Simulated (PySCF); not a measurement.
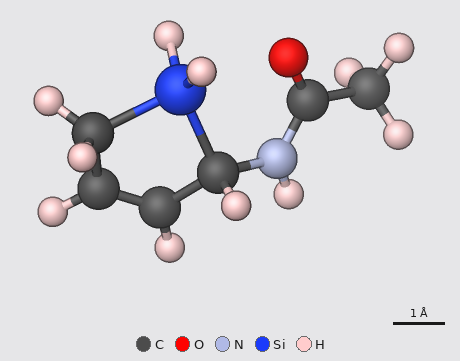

This is the input geometry for a relaxation of C6H11NOSi. Style: ball-and-stick. Shown at a tilt.

The start comes from GFN2-xTB. Its atoms were then displaced at random by about 0.01 Å.

These are results of PBE0-D3(BJ)/def2-SVP geometry optimisation, gas phase (PySCF 2.14.0, density-fitted response routines), not measurements.

```xyz
20

C     3.2962   -0.4934    0.2648
C     1.8876    0.1235    0.3362
O     1.6071    1.2298   -0.1419
N     0.9904   -0.6017    0.9289
C    -0.3825   -0.0735    1.0212
C    -1.4639   -1.0647    0.7910
C    -2.5198   -0.6472    0.1377
C    -2.5258    0.7791   -0.3355
Si   -0.6788    1.2895   -0.2939
H     3.5335   -0.9812    1.1942
H     3.9876    0.3160    0.0677
H     3.3132   -1.1832   -0.5525
H     1.1351   -1.5063    1.3009
H    -0.5137    0.3545    2.0496
H    -1.3582   -2.0838    1.1839
H    -3.3798   -1.2697   -0.0527
H    -3.0389    0.8667   -1.2971
H    -3.1383    1.3791    0.3726
H    -0.2503    0.9276   -1.6658
H    -0.5517    2.6545    0.1784
```

Q: Where does the relaxation end?

A: The largest move after the best rigid fit is that of H11, 0.81 Å. By element the largest moves are H 0.81 Å, O 0.16 Å, Si 0.15 Å, C 0.12 Å, N 0.03 Å. Some distances before and after: O3–Si9 2.292 → 2.523 Å, C2–Si9 2.888 → 3.041 Å, C2–N4 1.297 → 1.349 Å, Si9–H20 1.450 → 1.489 Å. Among the angles between lasting bonds that change: C2–N4–H13 125.6° → 119.5°, H19–Si9–H20 120.4° → 114.4°, C8–Si9–H19 101.2° → 105.8°. Among other motions, torsion angles change about C1–C2 by about 45°. The energy falls by 30.7 kJ/mol in 24 geometry steps.

History of the run:

| step | E − E(0), kJ/mol |
| --- | --- |
| 0 | 0.00 |
| 1 | -28.13 |
| 2 | -27.43 |
| 3 | -29.07 |
| 4 | -29.26 |
| 5 | -29.30 |
| 6 | -29.40 |
| 7 | -29.44 |
| 8 | -29.50 |
| 9 | -29.62 |
| 10 | -29.70 |
| 11 | -29.83 |
| 12 | -29.95 |
| 13 | -30.10 |
| 14 | -30.26 |
| 15 | -30.38 |
| 16 | -30.44 |
| 17 | -30.50 |
| 18 | -30.51 |
| 19 | -30.55 |
| 20 | -30.59 |
| 21 | -30.62 |
| 22 | -30.65 |
| 23 | -30.66 |
| 24 | -30.67 |

The structure at the end:

```xyz
20

C     3.3353   -0.5049    0.3053
C     1.9606    0.1061    0.3005
O     1.7397    1.1918   -0.2239
N     0.9738   -0.5908    0.9015
C    -0.3582   -0.0407    0.9947
C    -1.4628   -1.0460    0.8196
C    -2.5818   -0.6375    0.2010
C    -2.6404    0.7787   -0.2946
Si   -0.7777    1.2347   -0.3895
H     3.3678   -1.5120    0.7430
H     4.0125    0.1560    0.8656
H     3.7035   -0.5428   -0.7293
H     1.1913   -1.4630    1.3664
H    -0.4750    0.4736    1.9728
H    -1.3633   -2.0593    1.2274
H    -3.4331   -1.3163    0.0753
H    -3.1880    0.8683   -1.2464
H    -3.1696    1.4260    0.4300
H    -0.3276    0.8186   -1.7481
H    -0.5582    2.6750   -0.0836
```

The end point in the same view:

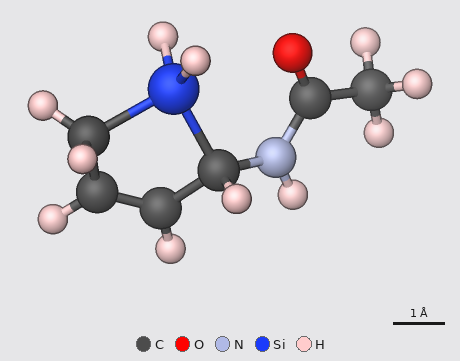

Run time: the PBE0-D3(BJ)/def2-SVP geometry optimisation behind this (20 atoms in its input) needed 5.5 min of wall time on one thread of Intel Xeon 6975P-C, with a peak memory of 0.95 GiB. The host was shared, so the time is rough.
